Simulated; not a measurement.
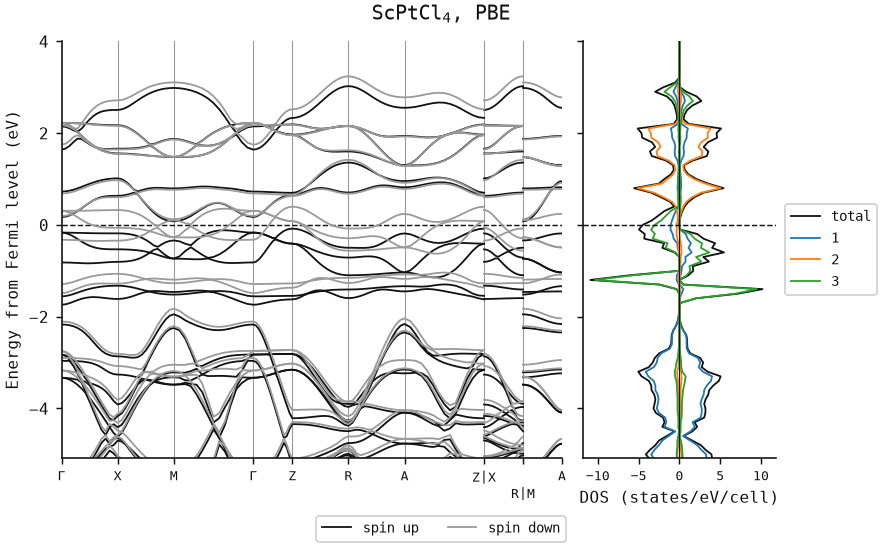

Band structure and density of states. Energies are counted from the Fermi level. The partial curves are projected on Löwdin-orthogonalised atomic shells. Spin-down states are drawn negative.

The material is ScPtCl$_{4}$, space group P4/mmm (No. 123), 6 atoms in the cell.

Level of theory: DFT PBE, scalar-relativistic, plane waves, PAW, spin-polarised, 8×8×6 k mesh, 420 eV cutoff, Gaussian smearing of 0.1 eV.

Q: Assign each number in the legend. The candidates: Cl, Pt, Sc.

A: 1 is Cl; 2 is Sc; 3 is Pt.

Q: Metal, semiconductor or insulator?

A: A metal: 0 spin-up and 3 spin-down bands cross the Fermi level along this path.

The structure is an invented one, so it need not be a known or stable phase. Spin-orbit coupling is left out, which matters for Pt.

Timing: the run behind this (6 atoms in its input, 2 SCF iterations) took 2.4 min on one thread of Arm Neoverse V1, with a peak memory of 0.84 GiB. The host was shared with other jobs. The program was a development build.
